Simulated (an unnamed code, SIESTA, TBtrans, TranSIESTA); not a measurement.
# Green-function transport: 2 layers of CaO(001) between Li(100) leads (relaxed at zero bias, lead layers held), part 3 of 5

A study of how the conductance of 2 layers of CaO(001) between Li(100) leads (relaxed at zero bias, lead layers held) changes with the level of theory. The current runs along the third cell vector; the first and last atoms are layers of the leads.

SIESTA 5.4.2, the unnamed code, TranSIESTA 5.4.2 and TBtrans 5.4.2; PBE, numerical atomic orbitals (DZP), PseudoDojo norm-conserving files converted to PSML; other levels are named step by step (the session's first sound run).

So far, transmission at the Fermi level: step 3 (the same cell by plane waves) 0.0755.

## 5. Self-consistent junction, 0 V, case PBE, DZP (continued)

Level of this step: PBE, numerical atomic orbitals (DZP), PseudoDojo norm-conserving files converted to PSML; open system by non-equilibrium Green functions (TranSIESTA).

The potential energy less E_F, planar mean oscillates, so the rows of the table below give means over windows of 1.69 Å about each position, cut where the curve ends. Its maxima inside the range that stand out by 2 % of the span (Å: eV): 1.7: 0.517, 3.5: 0.520, 5.2: 0.593, 6.9: 0.329, 8.5: 1.02, 10.1: -1.37, 12.7: -1.30, 15.2: -1.37, 16.8: 1.02, 18.5: 0.329, 20.2: 0.593, 21.9: 0.520, 23.7: 0.517. Its minima: 0.8: -1.63, 2.5: -1.61, 4.3: -1.61, 6.0: -1.62, 7.7: -1.50, 9.6: -2.29, 11.4: -21.4, 13.9: -21.4, 15.8: -2.29, 17.6: -1.50, 19.3: -1.62, 21.0: -1.61, 22.8: -1.61, 24.5: -1.63.

Electrostatic, planar mean. Table of potential energy less E_F, planar mean by z; means over each step:

| z (Å) | potential energy less E_F, planar mean (eV) |
| --- | --- |
| 0.84 | -0.479 |
| 2.54 | -0.477 |
| 4.23 | -0.453 |
| 5.92 | -0.478 |
| 7.61 | -0.367 |
| 9.30 | -0.857 |
| 10.99 | -10.6 |
| 12.68 | -4.12 |
| 14.37 | -10.5 |
| 16.05 | -0.844 |
| 17.75 | -0.371 |
| 19.44 | -0.476 |
| 21.12 | -0.453 |
| 22.82 | -0.477 |
| 24.51 | -0.543 |

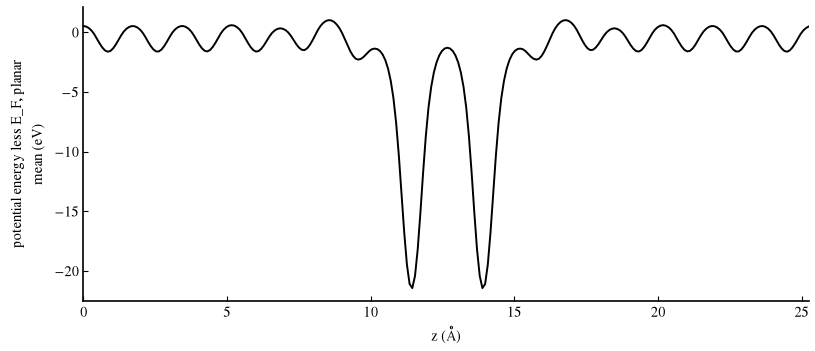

Potential energy less E_F, planar mean, plotted against z.

The open region is not held to a fixed charge; it ends 0.0012 electron over neutrality, which is small.

## 6. T(E) at 0 V, case PBE, DZP

This step: PBE, numerical atomic orbitals (DZP), PseudoDojo norm-conserving files converted to PSML; open system by non-equilibrium Green functions (TBtrans 5.4.2).

With the Hamiltonian fixed, the transmission follows on an energy grid along the real axis; no further self-consistency is needed.

The input, TBT.fdf:

```
TS.Voltage 0 eV
%block TBT.k
  14 0 0 0.0
  0 14 0 0.0
  0 0 1 0.0
%endblock TBT.k
%block TBT.Contour.line
  from -1.02 eV to 1.02 eV
  delta 0.04 eV
  method mid-rule
%endblock TBT.Contour.line
TBT.T.Bulk true
TBT.DOS.Gf true
TBT.T.Eig 0
TBT.Elecs.Eta 0.0001 eV
%include DEV.fdf
```

On the command line:

```console
> OMP_NUM_THREADS=1 mpirun -n 4 tbtrans TBT.fdf > dzp.tbt0.out
```

Log:

```text
[set-up: chosen lines alone; mixer, timer, moment and ruler lines and repeats of a warning are left out throughout]
                           *  WELCOME TO TBtrans  *
reinit: Reading from file TBT.fdf
reinit: System Label: DEV
tbt: Number of transport k-points = 100
tbt: Electronic temperature (reference)             =  300.0000 K
tbt: No applied bias
tbt:           >> Electrodes <<
tbt: >> Left
tbt:   Chemical shift                               =    0.000000 eV
tbt:   Electronic temperature                       =  300.000000 K
tbt:   Electrode self-energy imaginary Eta          =  0.1000E-03 eV
tbt: >> Right
tbt:   Chemical shift                               =    0.000000 eV
tbt:   Electronic temperature                       =  300.000000 K
tbt:   Electrode self-energy imaginary Eta          =  0.1000E-03 eV
ts:              >> TBtrans contour <<
 Left principal cell is extending out with 64 elements:
    Atom 4 connects with atom 1
    Orbital 23 connects with orbital 5
    Hamiltonian value: |H(23,2357)|@R=2 =  0.223E-02 eV
    Overlap          :  S(23,2357)|@R=2 = -0.655E-05
 Right principal cell is extending out with 64 elements:
    Atom 1 connects with atom 4
    Orbital 5 connects with orbital 23
    Hamiltonian value: |H(5,3551)|@R=-2 =  0.223E-02 eV
    Overlap          :  S(5,3551)|@R=-2 = -0.655E-05
Region (8): [A]-device
  [ 5 -- 12 ]
  [ 1 -- 4 ]
  [ 13 -- 16 ]
Region (2): [TRI] device region
tbt: Estimated file size of DEV.TBT.nc: 2.322 MB
[...]
Currents (ensure entire Fermi function window):
Left -> Right, V [V] / I [A]:  0.00000     V /  0.00000     A
Left -> Right, V [V] / P [W]:  0.00000     V /  0.00000     W
```

Numbers from this step:

| Property | Result |
| --- | --- |
| transmission at the Fermi level | 0.02356 |
| open channels of the lead | 1.229 |
| conductance | 0.02356 G₀ |
| conductance per area | 1.54e13 S/m² |
| thermopower | -5.091 μV/K |

One spin. Transmission against energy, zero at the Fermi level:

| energy (eV) | transmission |
| --- | --- |
| -1.000 | 0.0139 |
| -0.880 | 0.0145 |
| -0.760 | 0.0150 |
| -0.640 | 0.0159 |
| -0.520 | 0.0169 |
| -0.400 | 0.0181 |
| -0.280 | 0.0194 |
| -0.160 | 0.0211 |
| -0.040 | 0.0229 |
| 0.000 | 0.0236 |
| 0.040 | 0.0242 |
| 0.160 | 0.0263 |
| 0.280 | 0.0287 |
| 0.400 | 0.0314 |
| 0.520 | 0.0336 |
| 0.640 | 0.0363 |
| 0.760 | 0.0393 |
| 0.880 | 0.0434 |
| 1.000 | 0.0444 |

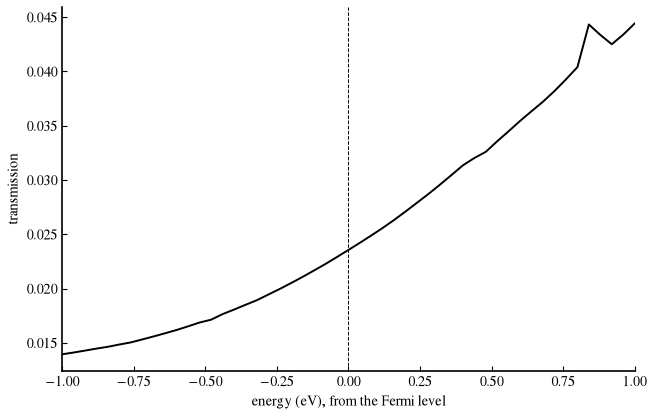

Transmission, plotted against energy.

At the mean Fermi level; k in fractions of b1, b2. Transmission by k, the first 40 of 100 rows:

| k1 | k2 | weight | t |
| --- | --- | --- | --- |
| -0.4286 | 0 | 0.0102 | 0.001382 |
| -0.3571 | 0 | 0.0102 | 0.001093 |
| -0.2857 | 0 | 0.0102 | 0.009958 |
| -0.2143 | 0 | 0.0102 | 0.03888 |
| -0.1429 | 0 | 0.0102 | 0.1087 |
| -0.07143 | 0 | 0.0102 | 0.2177 |
| 0 | 0 | 0.005102 | 0.2781 |
| 0.5 | 0 | 0.005102 | 3.47e-5 |
| -0.4286 | 0.07143 | 0.0102 | 0.001472 |
| -0.3571 | 0.07143 | 0.0102 | 0.001154 |
| -0.2857 | 0.07143 | 0.0102 | 0.009628 |
| -0.2143 | 0.07143 | 0.0102 | 0.03523 |
| -0.1429 | 0.07143 | 0.0102 | 0.09131 |
| -0.07143 | 0.07143 | 0.0102 | 0.1729 |
| 0 | 0.07143 | 0.0102 | 0.2177 |
| 0.07143 | 0.07143 | 0.0102 | 0.1729 |
| 0.1429 | 0.07143 | 0.0102 | 0.09131 |
| 0.2143 | 0.07143 | 0.0102 | 0.03523 |
| 0.2857 | 0.07143 | 0.0102 | 0.009628 |
| 0.3571 | 0.07143 | 0.0102 | 0.001154 |
| 0.4286 | 0.07143 | 0.0102 | 0.001472 |
| 0.5 | 0.07143 | 0.0102 | 1.55e-5 |
| -0.4286 | 0.1429 | 0.0102 | 0.001547 |
| -0.3571 | 0.1429 | 0.0102 | 0.001499 |
| -0.2857 | 0.1429 | 0.0102 | 0.00888 |
| -0.2143 | 0.1429 | 0.0102 | 0.02644 |
| -0.1429 | 0.1429 | 0.0102 | 0.05631 |
| -0.07143 | 0.1429 | 0.0102 | 0.09131 |
| 0 | 0.1429 | 0.0102 | 0.1087 |
| 0.07143 | 0.1429 | 0.0102 | 0.09131 |
| 0.1429 | 0.1429 | 0.0102 | 0.05631 |
| 0.2143 | 0.1429 | 0.0102 | 0.02644 |
| 0.2857 | 0.1429 | 0.0102 | 0.00888 |
| 0.3571 | 0.1429 | 0.0102 | 0.001499 |
| 0.4286 | 0.1429 | 0.0102 | 0.001547 |
| 0.5 | 0.1429 | 0.0102 | 3.04e-4 |
| -0.4286 | 0.2143 | 0.0102 | 0.001592 |
| -0.3571 | 0.2143 | 0.0102 | 0.00281 |
| -0.2857 | 0.2143 | 0.0102 | 0.007638 |
| -0.2143 | 0.2143 | 0.0102 | 0.01612 |

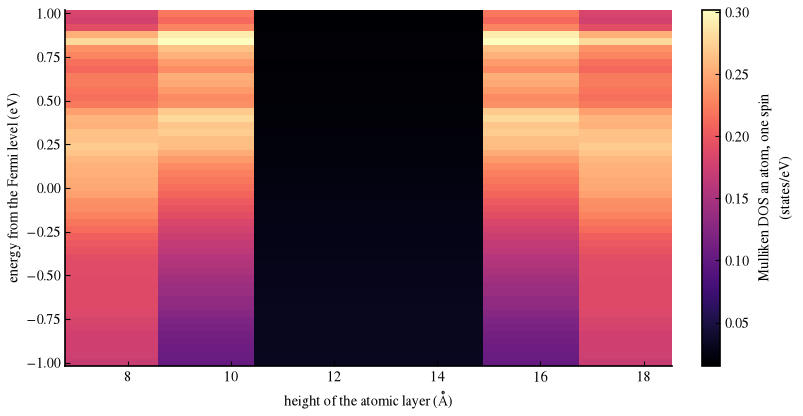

Mulliken DOS an atom, one spin over height of the atomic layer and energy from the Fermi level.

One spin. The open channels of the lead by energy, zero at the Fermi level:

| energy (eV) | open channels of the lead |
| --- | --- |
| -1.000 | 0.903 |
| -0.880 | 0.903 |
| -0.760 | 0.944 |
| -0.640 | 0.984 |
| -0.520 | 1.03 |
| -0.400 | 1.05 |
| -0.280 | 1.11 |
| -0.160 | 1.19 |
| -0.040 | 1.23 |
| 0.000 | 1.23 |
| 0.040 | 1.23 |
| 0.160 | 1.27 |
| 0.280 | 1.30 |
| 0.400 | 1.32 |
| 0.520 | 1.22 |
| 0.640 | 1.26 |
| 0.760 | 1.24 |
| 0.880 | 1.20 |
| 1.000 | 1.04 |

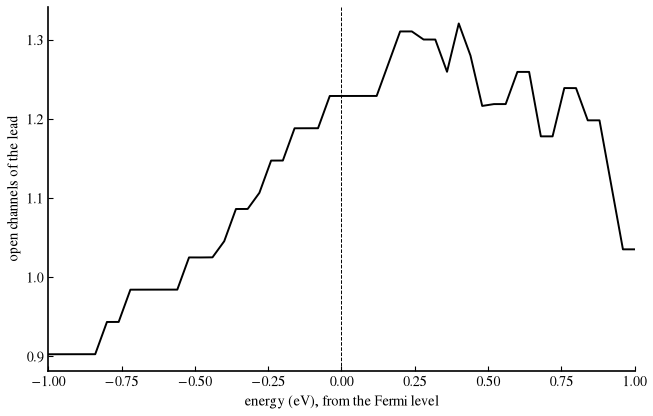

Open channels of the lead against energy.

One spin; device region. Density of states, device against energy, zero at the Fermi level; read off at these points:

| energy (eV) | density of states, device (states/eV) |
| --- | --- |
| -1.000 | 0.677 |
| -0.880 | 0.696 |
| -0.760 | 0.725 |
| -0.640 | 0.762 |
| -0.520 | 0.784 |
| -0.400 | 0.810 |
| -0.280 | 0.862 |
| -0.160 | 0.940 |
| -0.040 | 1.01 |
| 0.000 | 1.03 |
| 0.040 | 1.03 |
| 0.160 | 1.09 |
| 0.280 | 1.14 |
| 0.320 | 1.15 |
| 0.400 | 1.15 |
| 0.520 | 0.968 |
| 0.640 | 1.02 |
| 0.760 | 1.04 |
| 0.840 | 1.26 |
| 0.880 | 1.16 |
| 1.000 | 0.866 |

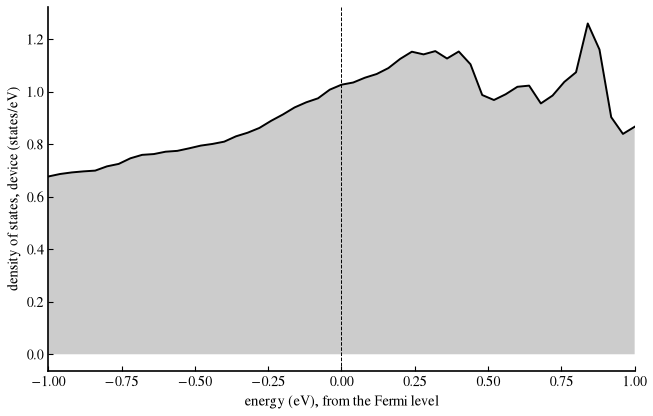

Density of states, device against energy.

The conductance is 0.0236 G0. The thermopower is negative, since T(E) rises through the Fermi level. By hand: With G0 = 2e²/h = 77.48 µS, G = 0.0236 × 77.48 µS = 1.83 µS, a resistance of 548 kΩ a cell. Mott's formula S = −(π²k²T/3e) d ln T/dE has the factor 7.33 µV/K × eV at 300 K; T(−0.05 eV) = 0.02275 and T(+0.05 eV) = 0.02438 give a slope of 0.694 per eV and S ≈ -5.09 µV/K, against -5.09 from the full integral. Per area that is a resistance of 0.0648 Ω µm². The largest transmission lies at normal incidence, 0.28.

## 7. The junction at zero bias, case basis SZ

This step: PBE, numerical atomic orbitals (SZ), PseudoDojo norm-conserving files converted to PSML; open system by non-equilibrium Green functions (TranSIESTA 5.4.2).

Changed here: basis SZ. A smaller basis is cheaper as a rule and a larger one more complete; the conductance shows what that is worth. The electrode was run again at this level first.

The input, DEV.fdf:

```
SystemLabel DEV
NumberOfAtoms 16
NumberOfSpecies 3
%block ChemicalSpeciesLabel
  1 3 Li
  2 8 O
  3 20 Ca
%endblock ChemicalSpeciesLabel
LatticeConstant 1.0 Ang
%block LatticeVectors
  3.440000 0.000000 0.000000
  0.000000 3.440000 0.000000
  0.000000 0.000000 25.340000
%endblock LatticeVectors
AtomicCoordinatesFormat Ang
%block AtomicCoordinatesAndAtomicSpecies
  0.000000 0.000000 0.860000 1
  1.720000 1.720000 2.580000 1
  0.000000 0.000000 4.300000 1
  1.720000 1.720000 6.020000 1
  -0.000000 0.000000 7.689416 1
  1.720000 1.720000 9.483070 1
  1.720000 1.720000 11.445445 2
  0.000000 0.000000 11.416645 3
  -0.000000 0.000000 13.894557 2
  1.720000 1.720000 13.923353 3
  -0.000000 0.000000 15.856931 1
  1.720000 1.720000 17.650584 1
  0.000000 0.000000 19.320000 1
  1.720000 1.720000 21.040000 1
  0.000000 0.000000 22.760000 1
  1.720000 1.720000 24.480000 1
%endblock AtomicCoordinatesAndAtomicSpecies
XC.Functional GGA
XC.Authors PBE
PAO.BasisSize SZ
PAO.EnergyShift 0.01 Ry
PAO.SplitNorm 0.15
Mesh.Cutoff 300 Ry
ElectronicTemperature 300 K
Spin non-polarized
MaxSCFIterations 200
SCF.MustConverge true
SCF.DM.Tolerance 0.002
SCF.H.Tolerance 0.03 eV
TS.SCF.DM.Tolerance 0.0001
TS.SCF.H.Tolerance 2.205e-04 Ry
SCF.Mixer.Method Pulay
SCF.Mixer.Weight 0.05
SCF.Mixer.History 10
WriteMullikenPop 1
PAO.Polarization.NonPerturbative true
%block kgrid.MonkhorstPack
  8 0 0 0.0
  0 8 0 0.0
  0 0 2 0.0
%endblock kgrid.MonkhorstPack
%block TS.Elecs
  Left
  Right
%endblock TS.Elecs
%block TS.Elec.Left
  HS ELEC.TSHS
  DM-init bulk
  chemical-potential Left
  semi-inf-direction -A3
  electrode-position 1
  bulk true
  Eta 0.0001 eV
  Out-of-core true
  tbt.Out-of-core false
%endblock TS.Elec.Left
%block TS.Elec.Right
  HS ELEC.TSHS
  DM-init bulk
  chemical-potential Right
  semi-inf-direction +A3
  electrode-position end -1
  bulk true
  Eta 0.0001 eV
  Out-of-core true
  tbt.Out-of-core false
%endblock TS.Elec.Right
%block TS.ChemPots
  Left
  Right
%endblock TS.ChemPots
%block TS.ChemPot.Left
  mu V/2
  contour.eq
    begin
      C-Left
      T-Left
    end
%endblock TS.ChemPot.Left
%block TS.Contour.C-Left
  part circle
  from -70.0 eV + V/2 to -10 kT + V/2
  points 40
  method g-legendre
%endblock TS.Contour.C-Left
%block TS.Contour.T-Left
  part tail
  from prev to inf
  points 10
  method g-fermi
%endblock TS.Contour.T-Left
%block TS.ChemPot.Right
  mu -V/2
  contour.eq
    begin
      C-Right
      T-Right
    end
%endblock TS.ChemPot.Right
%block TS.Contour.C-Right
  part circle
  from -70.0 eV - V/2 to -10 kT - V/2
  points 40
  method g-legendre
%endblock TS.Contour.C-Right
%block TS.Contour.T-Right
  part tail
  from prev to inf
  points 10
  method g-fermi
%endblock TS.Contour.T-Right
TS.Elecs.Neglect.Principal true
TS.Contours.Eq.Pole 2.5 eV
%block TS.Contours.nEq
  neq
%endblock TS.Contours.nEq
%block TS.Contour.nEq.neq
  part line
  from -|V|/2 - 5 kT to |V|/2 + 5 kT
  delta 0.02 eV
  method mid-rule
%endblock TS.Contour.nEq.neq
Diag.ParallelOverK true
SaveElectrostaticPotential true
DM.UseSaveDM true
SolutionMethod transiesta
TS.Voltage 0 eV
TS.SCF.dQ.Converge false
TS.Contours.nEq.Eta 0.005 eV
```

On the command line:

```console
> OMP_NUM_THREADS=1 mpirun -n 4 siesta DEV.fdf > sz.scf0.out
```

Log:

```text
[...]
initatomlists: Number of atoms, orbitals, and projectors:     16    42   158
siesta: k-grid: Number of k-points = 77
ts: Voltage                                         =    0.0000 Volts
Attempting to read DM, EDM from TSDE file... Failed...
Attempting to read DM from file... Failed...
InitMesh: MESH = 36 x 36 x 270 = 349920
[...]
iscf     Eharris(eV)        E_KS(eV)     FreeEng(eV)     dDmax    Ef(eV) dHmax(eV)
[...]
ts-scf:   11    -5468.874224    -5468.796156    -5468.796156  0.002873 -4.935106  0.066593
[...]
ts-scf:   13    -5468.717862    -5468.722862    -5468.722862  0.000153 -4.935106  0.001641
ts-q:    44.793    12.396    -0.604    12.396    -0.604 -0.181E-01
ts-scf:   14    -5468.720195    -5468.721584    -5468.721584  0.000040 -4.935106  0.000171
[...]
SCF Convergence by DM+H criterion
max |DM_out - DM_in|         :     0.0000404736
max |H_out - H_in|      (eV) :     0.0001706435
     Q(TS) - Q(dev)          :    -0.0180764627
SCF cycle converged after 14 iterations
Total charge                  [Q]  :     67.98192
Excess charge                [dQ]  : -1.80765E-02
siesta:         Total =   -5342.652074
siesta:         Fermi =      -4.935106
Job completed
```

The potential energy less E_F, planar mean oscillates, so the rows of the table below give means over windows of 1.69 Å about each position, cut where the curve ends. Its maxima inside the range that stand out by 2 % of the span (Å: eV): 1.7: -0.657, 3.5: -0.707, 5.2: -0.685, 6.9: -0.663, 8.4: -0.853, 10.1: -4.21, 12.7: -4.75, 15.2: -4.21, 16.9: -0.853, 18.5: -0.663, 20.2: -0.685, 21.9: -0.707, 23.7: -0.657. Its minima: 0.8: -2.81, 2.6: -2.82, 4.3: -2.89, 6.0: -2.79, 7.7: -2.72, 9.6: -4.91, 11.4: -23.5, 13.9: -23.5, 15.8: -4.91, 17.6: -2.72, 19.3: -2.79, 21.0: -2.89, 22.7: -2.82, 24.5: -2.81.

Electrostatic, planar mean. The potential energy less E_F, planar mean by z; means over each step:

| z (Å) | potential energy less E_F, planar mean (eV) |
| --- | --- |
| 0.84 | -1.65 |
| 2.54 | -1.68 |
| 4.23 | -1.72 |
| 5.92 | -1.65 |
| 7.61 | -1.62 |
| 9.30 | -3.27 |
| 10.99 | -13.1 |
| 12.68 | -7.28 |
| 14.37 | -13.0 |
| 16.05 | -3.25 |
| 17.75 | -1.62 |
| 19.44 | -1.65 |
| 21.12 | -1.72 |
| 22.82 | -1.68 |
| 24.51 | -1.72 |

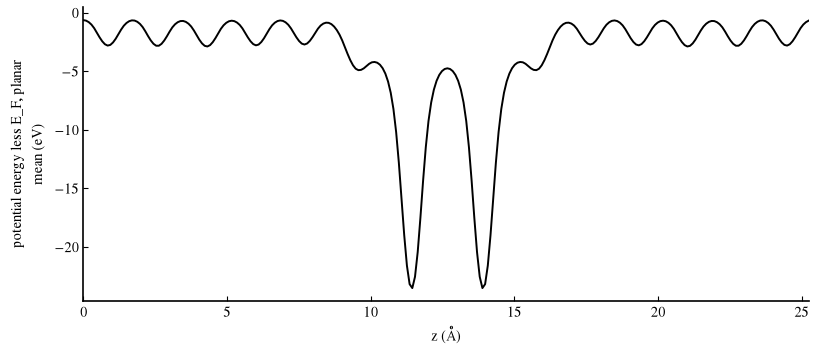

Potential energy less E_F, planar mean, plotted against z.

The open region is not held to a fixed charge; it ends 0.018 electron under neutrality, which is small.

## 8. Transmission at zero bias, case basis SZ

This step: PBE, numerical atomic orbitals (SZ), PseudoDojo norm-conserving files converted to PSML; open system by non-equilibrium Green functions (TBtrans 5.4.2).

TBT.fdf is that of step 6.

On the command line:

```console
> OMP_NUM_THREADS=1 mpirun -n 4 tbtrans TBT.fdf > sz.tbt0.out
```

Log:

```text
[set-up: chosen lines alone; mixer, timer, moment and ruler lines and repeats of a warning are left out throughout]
                           *  WELCOME TO TBtrans  *
reinit: Reading from file TBT.fdf
reinit: System Label: DEV
tbt: Number of transport k-points = 100
tbt: Electronic temperature (reference)             =  300.0000 K
tbt: No applied bias
tbt:           >> Electrodes <<
tbt: >> Left
tbt:   Chemical shift                               =    0.000000 eV
tbt:   Electronic temperature                       =  300.000000 K
[...]
Overlap          :  S(8,794)|@R=2 =  0.141E-05
 Right principal cell is extending out with 4 elements:
    Atom 1 connects with atom 4
    Orbital 2 connects with orbital 8
    Hamiltonian value: |H(2,1184)|@R=-2 =  0.505E-03 eV
    Overlap          :  S(2,1184)|@R=-2 =  0.141E-05
Region (8): [A]-device
  [ 5 -- 12 ]
  [ 1 -- 4 ]
  [ 13 -- 16 ]
Region (2): [TRI] device region
tbt: Estimated file size of DEV.TBT.nc: 903.289 kB
[...]
Currents (ensure entire Fermi function window):
Left -> Right, V [V] / I [A]:  0.00000     V /  0.00000     A
Left -> Right, V [V] / P [W]:  0.00000     V /  0.00000     W
```

One spin. Table of transmission by energy, zero at the Fermi level:

| energy (eV) | transmission |
| --- | --- |
| -1.000 | 0.0522 |
| -0.920 | 0.0552 |
| -0.800 | 0.0598 |
| -0.720 | 0.0631 |
| -0.600 | 0.0675 |
| -0.520 | 0.0703 |
| -0.400 | 0.0741 |
| -0.320 | 0.0767 |
| -0.200 | 0.0802 |
| -0.120 | 0.0823 |
| 0.000 | 0.0853 |
| 0.120 | 0.0884 |
| 0.200 | 0.0903 |
| 0.320 | 0.0931 |
| 0.400 | 0.0948 |
| 0.480 | 0.0968 |
| 0.600 | 0.100 |
| 0.720 | 0.103 |
| 0.800 | 0.106 |
| 0.880 | 0.108 |
| 1.000 | 0.113 |

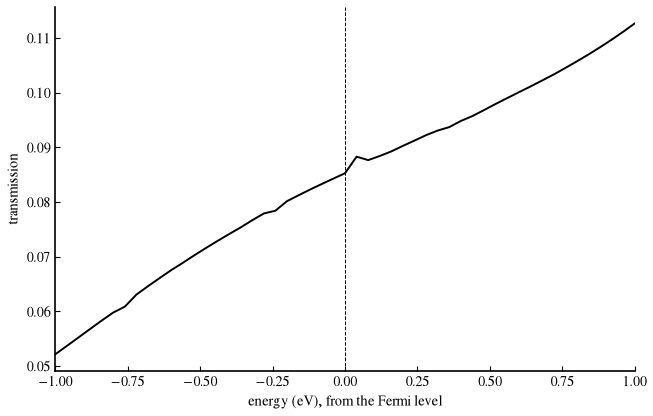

Transmission against energy.

The conductance is 0.0858 G0, 3.6 times that of the case PBE, DZP. Per area that is a resistance of 0.0178 Ω µm², or 16.5 fΩ m² once the contact resistance of the lead's 1.175 channels (thermal mean) is taken off.

(Part 3 of 5 ends here.)

[Logs are printed without paths, hosts, clocks, repeated set-up lines and the standing remarks that a program may print on its own settings, such as how far it seeks lower states.]

[Hosts, paths, dates, database ids (printed as entryN), source tags and the programs' standing remarks are cut or masked in the printed files.]

[The hand estimate by Mott's formula is printed only where it lies within 25 % of the full integral.]
